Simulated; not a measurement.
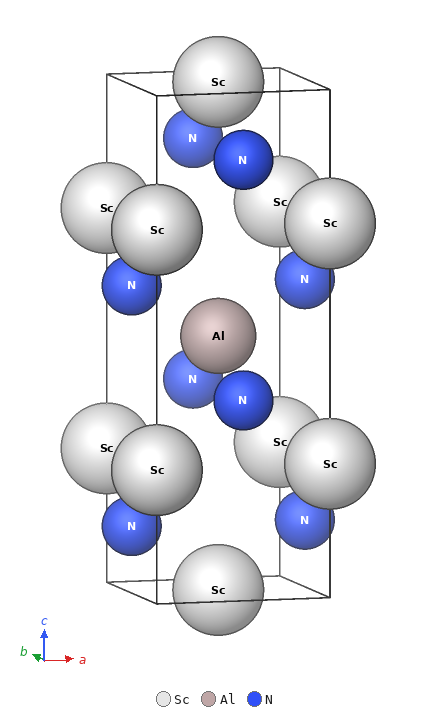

View slightly off an axis, drawn as a spheres-only model. The frame is the simulation cell; atoms at its boundary are shown with their periodic copies.

Input used:
```yaml
crystal:
  lattice:
    - [3.3668376879, 0.0, 0.0]
    - [0.0, 3.3668376879, 0.0]
    - [0.0, 0.0, 9.5642437502]
  atoms:
    - { symbol: Sc, position: [0.0, 0.0, 0.73652064] }
    - { symbol: Sc, position: [0.5, 0.5, 0.0] }
    - { symbol: Sc, position: [0.0, 0.0, 0.26347936] }
    - { symbol: Al, position: [0.5, 0.5, 0.5] }
    - { symbol: "N", position: [0.5, 0.0, 0.8679748436] }
    - { symbol: "N", position: [0.0, 0.5, 0.1320251564] }
    - { symbol: "N", position: [0.5, 0.0, 0.3944917734] }
    - { symbol: "N", position: [0.0, 0.5, 0.6055082266] }
basis:
  ecutwfc: 420
kpoints:
  mp_grid: { grid: [8, 8, 4] }
  band_path:
    path:
      - [[0.0, 0.0, 0.0], [0.0, 0.5, 0.0], [0.5, 0.5, 0.0], [0.0, 0.0, 0.0], [0.0, 0.0, 0.5], [0.0, 0.5, 0.5], [0.5, 0.5, 0.5], [0.0, 0.0, 0.5]]
      - [[0.0, 0.5, 0.0], [0.0, 0.5, 0.5]]
      - [[0.5, 0.5, 0.0], [0.5, 0.5, 0.5]]
    npoints: 14
hamiltonian:
  xc: pbe
scf:
  occupations: { method: gaussian, width: 0.02 }
  n_extra_bands: 20
output:
  forces: true
  stress: true
  eigenvalues: true
  populations: true
  dos: { projected: true, de: 0.02, nscf_kmesh: { grid: [12, 12, 6] } }
  bader: true
```
Run as:
```sh
dft run input.yaml --threads 1 --pin off --max-ram 2560MiB --backend cpu --events-out ev --progress --plain --runs-dir out
```

Theory: DFT PBE, scalar-relativistic, plane waves, PAW. Numerical settings: a cutoff energy of 420 eV, an 8×8×4 mesh of k-points, Gaussian smearing of 0.02 eV, no spin polarisation.

> What charge does Bader's analysis assign to each element?

Sc +1.80 e; Al +2.38 e; N -2.10 to -1.79 e.

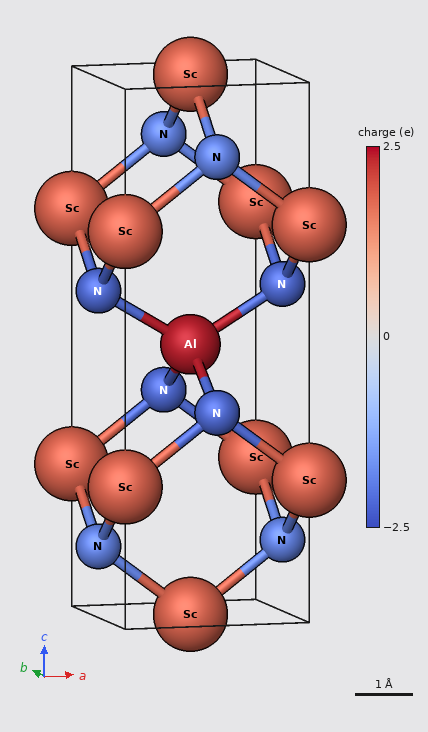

The atoms coloured by those charges.

It goes back to a structure type filled with these elements by a generator (whether the compound takes this form wasn't checked). Earlier steps of the study may have refined or changed the cell and positions. It was the input of a calculation with the program.

The PBE single point behind this (8 atoms in its input) took 3 min on one thread of Intel Xeon at 2.7 GHz, with a peak memory of 0.65 GiB. The host was shared with other jobs. The program was a development build.
